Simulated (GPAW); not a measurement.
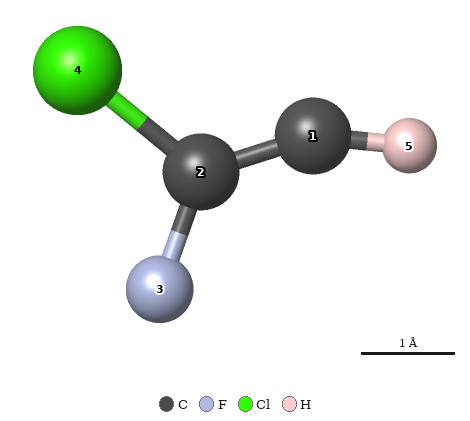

Figure 1. The structure (ball-and-stick view, seen on its broad side; atoms are numbered from 1 in the order of the input).

**Property calculation of C₂HClF**

System: C₂HClF, multiplicity 2, SMILES [CH]=C(F)Cl.
Method: PBE/real-space grid, UKS, scalar-relativistic datasets (GPAW 26.7.0).

The geometry comes from this level: GFN2-xTB.

Input (C2HClF_sp.py):
```python
import numpy as np
from ase.io import read
from ase.units import Debye
from gpaw import GPAW

# Set up the molecule
molecule = read("C2HClF.xyz")
molecule.center(vacuum=4.5)
molecule.set_initial_magnetic_moments([0.25, 0.25, 0.25, 0.25, 0.0])

# Ground state
calc = GPAW(mode="fd",
            h=0.18,
            xc="PBE",
            occupations={"name": "fermi-dirac", "width": 0.0, "fixmagmom": True},
            maxiter=150,
            symmetry="off",
            txt="-")
molecule.calc = calc

energy = molecule.get_potential_energy()
print(f"Energy: {energy:.5f} eV")
forces = molecule.get_forces()
print("Forces (eV/Ang)")
for symbol, f in zip(molecule.symbols, forces):
    print(f'{symbol:2} {f[0]:9.4f} {f[1]:9.4f} {f[2]:9.4f}')
dipole = molecule.get_dipole_moment() / Debye
print(f"Dipole                  {np.linalg.norm(dipole):.3f} D")
print("Moments:", molecule.get_magnetic_moments().round(3))
```

File C2HClF.xyz:
```
5

C      0.751550     0.212510     0.500250
C     -0.283090    -0.090670    -0.190290
F     -1.269540     0.744780    -0.586760
Cl    -0.603770    -1.709150    -0.760330
H      1.404850     0.842530     1.037140
```

Machine: 1 thread of Intel Xeon (Sapphire Rapids), 64 GiB of memory available, shared host.

Run as:
```bash
python C2HClF_sp.py > C2HClF_sp.log
```

Log:
```
__  _  _
 | _ |_)|_||  |
 |__||  | ||/\| - 26.7.0

units:  Angstrom and eV
cores:  1
OpenMP: False

Versions:
  Python: 3.12.14
  ASE:    3.29.0
  Numpy:  2.5.5
  Scipy:  1.18.1
  Libxc:  7.0.0

        _gpaw.cpython-312-x86_64-linux-gnu.so

Input parameters:
  mode=FD(),
  h=0.18,
  maxiter=150,
  occupations=Occupations(name='fermi-dirac', width=0.0, fixmagmom=True),
  symmetry=Symmetry(point_group=False, time_reversal=False),
  xc=XC(name='PBE')

Diagonalizing LCAO Hamiltonian
Converting LCAO to fd mode
        .----------------------------.
       /|                            |
      / |                            |
     /  |                            |
    /   |                            |
   /    |                            |
  /     |                            |
 *      |                            |
 |      |              H             |
 |      |            C               |
 |      |       F C                  |
 |      |                            |
 |      |        Cl                  |
 |      .----------------------------.
 |     /                            /
 |    /                            /
 |   /                            /
 |  /                            /
 | /                            /
 |/                            /
 *----------------------------*

Atoms  # Å, Bohr magnetons
|   | symbol |        x |        y |        z |    initial magnetic moments |
|---|--------|----------|----------|----------|-----------------------------|
| 0 |      C | 6.521090 | 6.421660 | 5.760580 | ( 0.0000,  0.0000,  0.2500) |
| 1 |      C | 5.486450 | 6.118480 | 5.070040 | ( 0.0000,  0.0000,  0.2500) |
| 2 |      F | 4.500000 | 6.953930 | 4.673570 | ( 0.0000,  0.0000,  0.2500) |
| 3 |     Cl | 5.165770 | 4.500000 | 4.500000 | ( 0.0000,  0.0000,  0.2500) |
| 4 |      H | 7.174390 | 7.051680 | 6.297470 | ( 0.0000,  0.0000,  0.0000) |

Unit cell  # Å
| periodic |         x |         y |         z |   lengths |    angles |
|----------|-----------|-----------|-----------|-----------|-----------|
|       no | 11.674390 |  0.000000 |  0.000000 | 11.674390 | 90.000000 |
|       no |  0.000000 | 11.551680 |  0.000000 | 11.551680 | 90.000000 |
|       no |  0.000000 |  0.000000 | 10.797470 | 10.797470 | 90.000000 |

Number of symmetries: 1
Symmetry operations  # r_c * U_cc + t_c -> r_c
|   | kind |            matrix            |
|---|------|------------------------------|
| 0 |  E   |  1, 0, 0,  0, 1, 0,  0, 0, 1 |

BZ-sampling:
  Number of BZ points: 1
  Number of IBZ points: 1

  Monkhorst-Pack size: [1, 1, 1]
  Monkhorst-Pack shift: [0, 0, 0]

K-points  # in reciprocal-cell coordinates
|   |                                coordinates |     weight |
|---|--------------------------------------------|------------|
| 0 | (  0.00000000,   0.00000000,   0.00000000) | 1.00000000 |

Uniform wave function grid shape: (np.int64(63), np.int64(63), np.int64(59))
Spin-components: 2 (collinear spins)
Bands:           17
Projectors:      23
Spin-degeneracy: 1
Datatype:        float64

  Storage: CPU
  Wave functions: 63_694_512 bytes (63_694_512 per core)

Parallelization:
  kpt:    1
  domain: 1
  band:   1

Density:
  Valence electrons: 23.0
  Components: 2
  Grid points: [64 64 60]
  Charge: 0.0  # |e|

Potential:
  Grid points: [64 64 60]

species:
  C:
    name:    Carbon
    Z:       6.0
    valence: 4
    core:    2
    charge:  0.0  # [|e|]
    file:    C.PBE.gz
    compensation charges:
      type: gauss
      rc: 0.20  # [Å]
      lmax: 2
    cutoffs:
      filter: 1.14  # [Å]
      core: 1.14  # [Å]
    projectors
    | kind |    occ | energy [eV] | rcut [Å] |
    |------|--------|-------------|----------|
    |   2s |  2.000 |     -13.751 |    0.635 |
    |   2p |  2.000 |      -5.284 |    0.635 |
    |    s |        |      13.461 |    0.635 |
    |    p |        |      21.927 |    0.635 |
    |    d |        |       0.000 |    0.635 |

    Using partial waves for C as LCAO basis

  F:
    name:    Fluorine
    Z:       9.0
    valence: 7
    core:    2
    charge:  0.0  # [|e|]
    file:    F.PBE.gz
    compensation charges:
      type: gauss
      rc: 0.20  # [Å]
      lmax: 2
    cutoffs:
      filter: 1.14  # [Å]
      core: 0.74  # [Å]
    projectors
    | kind |    occ | energy [eV] | rcut [Å] |
    |------|--------|-------------|----------|
    |   2s |  2.000 |     -29.898 |    0.635 |
    |   2p |  5.000 |     -11.110 |    0.635 |
    |    s |        |      -2.687 |    0.635 |
    |    p |        |      16.102 |    0.635 |
    |    d |        |       0.000 |    0.635 |

    Using partial waves for F as LCAO basis

  Cl:
    name:    Chlorine
    Z:       17.0
    valence: 7
    core:    10
    charge:  0.0  # [|e|]
    file:    Cl.PBE.gz
    compensation charges:
      type: gauss
      rc: 0.25  # [Å]
      lmax: 2
    cutoffs:
      filter: 1.40  # [Å]
      core: 1.49  # [Å]
    projectors
    | kind |    occ | energy [eV] | rcut [Å] |
    |------|--------|-------------|----------|
    |   3s |  2.000 |     -20.689 |    0.794 |
    |   3p |  5.000 |      -8.594 |    0.794 |
    |    s |        |       6.523 |    0.794 |
    |    p |        |      18.617 |    0.794 |
    |    d |        |       0.000 |    0.794 |

    Using partial waves for Cl as LCAO basis

  H:
    name:    Hydrogen
    Z:       1.0
    valence: 1
    core:    0
    charge:  0.0  # [|e|]
    file:    H.PBE.gz
    compensation charges:
      type: gauss
      rc: 0.15  # [Å]
      lmax: 2
    cutoffs:
      filter: 0.85  # [Å]
      core: 0.53  # [Å]
    projectors
    | kind |    occ | energy [eV] | rcut [Å] |
    |------|--------|-------------|----------|
    |   1s |  1.000 |      -6.494 |    0.476 |
    |    s |        |      20.717 |    0.476 |
    |    p |        |       0.000 |    0.476 |

    Using partial waves for H as LCAO basis

Reference energy: -17336.776574  # eV

eigensolver:
  PPCG
  Converge bands: occupied
  niter=2

density mixing:
  MSR1-Mixer
  Pratt-step length: 0.05
  Maximum mixing coefficient: 0.75
  Old densities: 10
  SVD Regularization: 0.005
  Good broyden scale: 1.0
  Trust region scale: 1.0
  Backstep threshold: 4.0
  History deletion threshold: 6.0
  Fourier metric: weight=20.0, sigma=0.015

occupation numbers:
  Fixed magnetic moment: 1.000
  # Zero width

FastPoissonSolver using
    Stencil: 6*3+1=19 point O(h^6) finite-difference Laplacian
    FFT axes: []
    FST axes: [np.int64(2), np.int64(0), np.int64(1)]

xc functional:
  name: PBE with 2 nearest neighbor stencil
interpolation: tri-quintic # 5. degree polynomial

Initialization done in: 3.165 s

convergence criteria:
- Maximum [total energy] change in last 3 cyles: 0.0005 eV / valence electron
- Maximum integral of absolute [dens]ity change: 0.0001 electrons / valence electron
- Maximum integral of absolute [eigenst]ate change: 4e-08 eV^2 / valence electron
maximum number of iterations: 150

SCF iterations
|iter     |     time |      energy | eigst |  dens |  magmom |
|---------|----------|-------------|-------|-------|---------|
|iter:   1| 00:00:06 |  -26.258300 | +1.05 |       |  +0.9986|
|iter:   2| 00:00:09 |  -25.880164 | -0.20 | -0.76 |  +0.9986|
|iter:   3| 00:00:13 |  -24.881275 | +0.04 | -0.80 |  +0.9994|
|iter:   4| 00:00:16 |  -24.728647 | -0.08 | -1.15 |  +0.9998|
|iter:   5| 00:00:20 |  -24.718198 | -1.11 | -1.55 |  +0.9999|
|iter:   6| 00:00:24 |  -24.716796 | -1.64 | -1.81 |  +1.0000|
|iter:   7| 00:00:28 |  -24.717928c| -2.48 | -2.15 |  +1.0000|
|iter:   8| 00:00:32 |  -24.718198c| -3.14 | -2.70 |  +1.0000|
|iter:   9| 00:00:36 |  -24.718264c| -3.79 | -3.05 |  +1.0000|
|iter:  10| 00:00:40 |  -24.718299c| -4.10 | -3.28 |  +1.0000|
|iter:  11| 00:00:43 |  -24.718307c| -4.62 | -3.64 |  +1.0000|
|iter:  12| 00:00:48 |  -24.718308c| -5.15 | -3.99 |  +1.0000|
|iter:  13| 00:00:52 |  -24.718309c| -5.91 | -4.53c|  +1.0000|
|iter:  14| 00:00:56 |  -24.718309c| -6.54 | -4.97c|  +1.0000|
|iter:  15| 00:01:01 |  -24.718309c| -7.03 | -5.20c|  +1.0000|
|iter:  16| 00:01:05 |  -24.718309c| -7.62c| -5.60c|  +1.0000|

Converged in 16 steps
SCF loop duration: 62.018 s (3.876 s/step)
Energy contributions relative to reference atoms: (reference = -17336.776574)

Energy contributions:
  Kinetic:          27.518095
  Coulomb:         -28.106791
  Zero:              0.565534
  External:          0.000000
  Xc:              -24.695146
  Entropy:           0.000000
  Spinorbit:         0.000000
  ----------------------------
  Free energy:     -24.718309
  Extrapolated:    -24.718309

dipole moment: (0.228782, 0.100007, 0.160295)  # |e|*Ang

Total magnetic moment: (0.000000, 0.000000, 1.000000)

Local magnetic moments
|        x |        y |         z |
|----------|----------|-----------|
| 0.000000 | 0.000000 |  0.308851 |  # C    0
| 0.000000 | 0.000000 | -0.020336 |  # C    1
| 0.000000 | 0.000000 |  0.041135 |  # F    2
| 0.000000 | 0.000000 |  0.038717 |  # Cl   3
| 0.000000 | 0.000000 | -0.004245 |  # H    4

Fermi levels: -2.828, -5.433
Eigenvalues  # (at kpt = [0.000, 0.000, 0.000])
| band index |      eig [eV] | occ [0-1] |      eig [eV] | occ [0-1] |
|------------|---------------|-----------|---------------|-----------|
|          0 |       -31.478 |     1.000 |       -31.384 |     1.000 |
|        ... |               |           |               |           |
|          4 |       -13.652 |     1.000 |       -13.393 |     1.000 |
|          5 |       -12.812 |     1.000 |       -12.617 |     1.000 |
|          6 |       -11.936 |     1.000 |       -11.929 |     1.000 |
|          7 |       -10.029 |     1.000 |        -9.904 |     1.000 |
|          8 |        -8.916 |     1.000 |        -8.874 |     1.000 |
|          9 |        -8.428 |     1.000 |        -8.266 |     1.000 |
|         10 |        -6.934 |     1.000 |        -6.674 |     1.000 |
|         11 |        -6.497 |     1.000 |        -4.368 |     0.000 |
|         12 |        -1.287 |     0.000 |        -1.099 |     0.000 |
|         13 |        -0.906 |     0.000 |        -0.784 |     0.000 |
|         14 |        -0.197 |     0.000 |        -0.084 |     0.000 |
|         15 |         0.378 |     0.000 |         0.514 |     0.000 |
|         16 |         1.358 |     0.000 |         1.644 |     0.000 |

Gap: 3.081 eV
Transition (v -> c):
  (s=1, k=0, n=11, [0.00, 0.00, 0.00]) -> (s=0, k=0, n=12, [0.00, 0.00, 0.00])
No difference between direct/indirect transitions
vacuum-level: 0.000  # V
Energy: -24.71831 eV

Forces  # eV/Ang
|        x |        y |        z |
|----------|----------|----------|
|  0.45510 | -0.24153 |  0.21594 |  # C    0
| -0.89919 | -0.57953 | -0.67397 |  # C    1
| -0.27453 |  0.20766 |  0.00462 |  # F    2
|  0.02601 |  0.06836 |  0.03980 |  # Cl   3
|  0.45750 |  0.55005 |  0.40331 |  # H    4

Force computation time: 0.130  # s
Forces (eV/Ang)
C     0.4551   -0.2415    0.2159
C    -0.8992   -0.5795   -0.6740
F    -0.2745    0.2077    0.0046
Cl    0.0260    0.0684    0.0398
H     0.4575    0.5500    0.4033
Dipole                  1.425 D
Moments: [ 0.309 -0.02   0.041  0.039 -0.004]
```

Summary:

```csv
quantity,value
outcome,converged
energy relative to the program's reference atoms,−24.7183 eV
largest force,1.264 eV/Å
dipole moment,1.43 D
wall time,66 s
peak memory,0.85 GiB
```
